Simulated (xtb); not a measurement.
Run report: CH$_{5}$GaOSi, geometry relaxation (part 1 of 3)

- system: CH$_{5}$GaOSi
- method: GFN2-xTB (xtb 6.7.1)

The geometry comes from this level: GFN2-xTB.

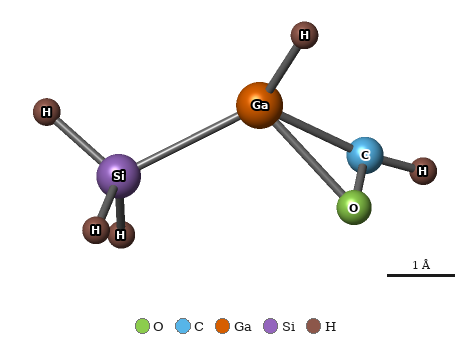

Figure 1. The structure as given in the input (ball-and-stick view, seen at a tilt). Sticks mark near contacts.

Input file (input.xyz):
```
9

O     -0.49127     1.61005    -1.09731
C     -1.44118     1.53172    -0.27627
Ga     0.09979     0.65774     0.68464
Si     0.77719    -1.55464     0.05912
H     -2.37973     2.01140    -0.62410
H      0.71651     1.88026     1.51052
H      1.99212    -1.55430    -0.77454
H     -0.31369    -2.17801    -0.71532
H      1.04027    -2.40421     1.23327
```

Machine: 1 thread of Intel Xeon (Sapphire Rapids), 64 GiB of memory available, shared host.

Command:
```bash
xtb input.xyz --gfn 2 --ohess vtight > run.log 2> xtb.err
```

Output:
```
* xtb version 6.7.1
   ID    Z sym.   atoms
    1    8 O      1
    2    6 C      2
    3   31 Ga     3
    4   14 Si     4
    5    1 H      5-9

           -------------------------------------------------
          |                Calculation Setup                |
           -------------------------------------------------

          program call               : xtb input.xyz --gfn 2 --ohess vtight
          coordinate file            : input.xyz
          omp threads                :                     1

           -------------------------------------------------
          |                 G F N 2 - x T B                 |
           -------------------------------------------------

      * Hamiltonian:
        H0-scaling (s, p, d)           1.850000    2.230000    2.230000
        zeta-weighting                 0.500000
      * Dispersion:
        s8                             2.700000
        a1                             0.520000
        a2                             5.000000
        s9                             5.000000
      * Repulsion:
        kExp                           1.500000    1.000000
        rExp                           1.000000
      * Coulomb:
        alpha                          2.000000
        third order                    shell-resolved
        anisotropic                    true
        a3                             3.000000
        a5                             4.000000
        cn-shift                       1.200000
        cn-exp                         4.000000
        max-rad                        5.000000

          ...................................................
          :                      SETUP                      :
          :.................................................:
          :  # basis functions                  33          :
          :  # atomic orbitals                  31          :
          :  # shells                           15          :
          :  # electrons                        22          :
          :  max. iterations                   250          :
          :  Hamiltonian                  GFN2-xTB          :
          :  restarted?                      false          :
          :  GBSA solvation                  false          :
          :  PC potential                    false          :
          :  electronic temp.          300.0000000     K    :
          :  accuracy                    1.0000000          :
          :  -> integral cutoff          0.2500000E+02      :
          :  -> integral neglect         0.1000000E-07      :
          :  -> SCF convergence          0.1000000E-05 Eh   :
          :  -> wf. convergence          0.1000000E-03 e    :
          :  Broyden damping             0.4000000          :
          :  net charge                          0          :
          :  unpaired electrons                  0          :
          ...................................................

 iter      E             dE          RMSdq      gap      omega  full diag
   1    -11.5519470 -0.115519E+02  0.145E+01    2.63       0.0  T
   2    -11.6725050 -0.120558E+00  0.688E+00    2.13       1.0  T
   3    -11.6770956 -0.459069E-02  0.526E+00    2.27       1.0  T
   4    -11.6893690 -0.122733E-01  0.138E+00    2.06       1.0  T
   5    -11.6904104 -0.104140E-02  0.410E-01    2.16       1.0  T
   6    -11.6912029 -0.792510E-03  0.313E-01    2.12       1.0  T
   7    -11.6912704 -0.674735E-04  0.119E-01    2.12       1.0  T
   8    -11.6912894 -0.190656E-04  0.348E-02    2.13       1.0  T
   9    -11.6912894  0.334221E-07  0.157E-02    2.13       2.1  T
  10    -11.6912896 -0.192737E-06  0.326E-03    2.13      10.2  T
  11    -11.6912896 -0.251865E-08  0.834E-04    2.13      40.0  T
  12    -11.6912896 -0.193487E-08  0.189E-04    2.13     176.5  T

   *** convergence criteria satisfied after 12 iterations ***

         #    Occupation            Energy/Eh            Energy/eV
      -------------------------------------------------------------
         1        2.0000           -0.7361641             -20.0320
       ...           ...                  ...                  ...
         5        2.0000           -0.5361146             -14.5884
         6        2.0000           -0.5212395             -14.1836
         7        2.0000           -0.4775562             -12.9950
         8        2.0000           -0.4525372             -12.3142
         9        2.0000           -0.4517313             -12.2922
        10        2.0000           -0.3887661             -10.5789
        11        2.0000           -0.3742401             -10.1836 (HOMO)
        12                         -0.2960078              -8.0548 (LUMO)
        13                         -0.2382883              -6.4842
        14                         -0.2198166              -5.9815
        15                         -0.2151640              -5.8549
        16                         -0.1579256              -4.2974
       ...                                ...                  ...
        31                          1.7182215              46.7552
      -------------------------------------------------------------
                  HL-Gap            0.0782322 Eh            2.1288 eV
             Fermi-level           -0.3351239 Eh           -9.1192 eV

 SCC (total)                   0 d,  0 h,  0 min,  0.005 sec
 SCC setup                      ...        0 min,  0.000 sec (  1.393%)
 Dispersion                     ...        0 min,  0.000 sec (  0.633%)
 classical contributions        ...        0 min,  0.000 sec (  0.241%)
 integral evaluation            ...        0 min,  0.001 sec ( 16.856%)
 iterations                     ...        0 min,  0.003 sec ( 51.936%)
 molecular gradient             ...        0 min,  0.001 sec ( 27.566%)
 printout                       ...        0 min,  0.000 sec (  1.235%)

         :::::::::::::::::::::::::::::::::::::::::::::::::::::
         ::                     SUMMARY                     ::
         :::::::::::::::::::::::::::::::::::::::::::::::::::::
         :: total energy             -11.614346801810 Eh    ::
         :: gradient norm              0.000890493815 Eh/a0 ::
         :: HOMO-LUMO gap              2.128807282094 eV    ::
         ::.................................................::
         :: SCC energy               -11.691284920895 Eh    ::
         :: -> isotropic ES            0.037272891909 Eh    ::
         :: -> anisotropic ES         -0.001951072325 Eh    ::
         :: -> anisotropic XC          0.004552823212 Eh    ::
         :: -> dispersion             -0.005033956944 Eh    ::
         :: repulsion energy           0.076938119085 Eh    ::
         :: add. restraining           0.000000000000 Eh    ::
         :: total charge               0.000000000000 e     ::
         :::::::::::::::::::::::::::::::::::::::::::::::::::::

      -----------------------------------------------------------
     |                   =====================                   |
     |                        A N C O P T                        |
     |                   =====================                   |
     |               Approximate Normal Coordinate               |
     |                Rational Function Optimizer                |
      -----------------------------------------------------------
      -----------------------------------------------------------
     |                   =====================                   |
     |                        A N C O P T                        |
     |                   =====================                   |
     |               Approximate Normal Coordinate               |
     |                Rational Function Optimizer                |
      -----------------------------------------------------------

          ...................................................
          :                      SETUP                      :
          :.................................................:
          :   optimization level         verytight          :
          :   max. optcycles                   200          :
          :   ANC micro-cycles                  20          :
          :   degrees of freedom                21          :
          :.................................................:
          :   RF solver                   davidson          :
          :   write xtbopt.log                true          :
          :   linear?                        false          :
          :   energy convergence         0.1000000E-06 Eh   :
          :   grad. convergence          0.2000000E-03 Eh/α :
          :   maxmium RF displ.          1.0000000          :
          :   Hlow (freq-cutoff)         0.1000000E-01      :
          :   Hmax (freq-cutoff)         5.0000000          :
          :   S6 in model hess.         20.0000000          :
          ...................................................

generating ANC from exact Hessian ...
Using Lindh-Hessian (1995)
 Shifting diagonal of input Hessian by    1.0351951780631490E-002
 Lowest  eigenvalues of input Hessian
    0.010000    0.000000    0.000000    0.000000    0.000000    0.000000
    0.000000    0.010775    0.010959    0.012232    0.012625    0.013347
    0.015850    0.019183    0.024609    0.030855    0.031061    0.058474
 Highest eigenvalues
    0.355486    0.384047    0.558871    0.560935    0.958392    1.789168

........................................................................
.............................. CYCLE    1 ..............................
........................................................................

 iter      E             dE          RMSdq      gap      omega  full diag
   1    -11.6912896 -0.116913E+02  0.589E-05    2.13       0.0  T
   2    -11.6912896 -0.234301E-11  0.284E-05    2.13    1175.0  T
   3    -11.6912896 -0.341061E-12  0.200E-05    2.13    1669.4  T
     SCC iter.                  ...        0 min,  0.001 sec
     gradient                   ...        0 min,  0.001 sec
 * total energy  :   -11.6143468 Eh     change       -0.3907452E-10 Eh
   gradient norm :     0.0008899 Eh/α   predicted     0.0000000E+00 (-100.00%)
   displ. norm   :     0.0224770 α      lambda       -0.4346573E-05
   maximum displ.:     0.0147874 α      in ANC's #6, #5, #8, ...

........................................................................
.............................. CYCLE    2 ..............................
........................................................................

 iter      E             dE          RMSdq      gap      omega  full diag
   1    -11.6910657 -0.116911E+02  0.110E-01    2.13       0.0  T
   2    -11.6910663 -0.601520E-06  0.613E-02    2.13       1.0  T
   3    -11.6910650  0.124706E-05  0.263E-02    2.13       1.3  T
   4    -11.6910666 -0.159144E-05  0.612E-03    2.13       5.4  T
   5    -11.6910666 -0.817840E-09  0.380E-03    2.13       8.8  T
   6    -11.6910666 -0.803331E-08  0.913E-04    2.13      36.5  T
   7    -11.6910666 -0.632649E-09  0.398E-04    2.13      83.8  T
     SCC iter.                  ...        0 min,  0.001 sec
     gradient                   ...        0 min,  0.001 sec
 * total energy  :   -11.6143449 Eh     change        0.1869965E-05 Eh
   gradient norm :     0.0008997 Eh/α   predicted    -0.2174801E-05 (-216.30%)
   displ. norm   :     0.0138447 α      lambda       -0.4959674E-05
   maximum displ.:     0.0093263 α      in ANC's #8, #6, #9, ...

........................................................................
.............................. CYCLE    3 ..............................
........................................................................

 iter      E             dE          RMSdq      gap      omega  full diag
   1    -11.6911015 -0.116911E+02  0.864E-02    2.13       0.0  T
   2    -11.6911018 -0.295770E-06  0.473E-02    2.13       1.0  T
   3    -11.6911015  0.288748E-06  0.153E-02    2.13       2.2  T
   4    -11.6911019 -0.398384E-06  0.320E-03    2.13      10.4  T
   5    -11.6911019  0.142372E-08  0.178E-03    2.13      18.7  T
   6    -11.6911019 -0.523862E-08  0.676E-04    2.13      49.3  T
   7    -11.6911019 -0.155152E-09  0.207E-04    2.13     161.1  T
     SCC iter.                  ...        0 min,  0.001 sec
     gradient                   ...        0 min,  0.001 sec
 * total energy  :   -11.6143479 Eh     change       -0.2982987E-05 Eh
   gradient norm :     0.0004765 Eh/α   predicted    -0.2479436E-05 ( -16.88%)
   displ. norm   :     0.0154623 α      lambda       -0.2038804E-05
   maximum displ.:     0.0088141 α      in ANC's #6, #7, #5, ...

........................................................................
.............................. CYCLE    4 ..............................
........................................................................
```

The xtb run behind this (9 atoms in its input) needed 0.26 s of wall time on one thread of Intel Xeon Platinum 8488C (Sapphire Rapids). The machine was shared with other jobs, which can slow a run.
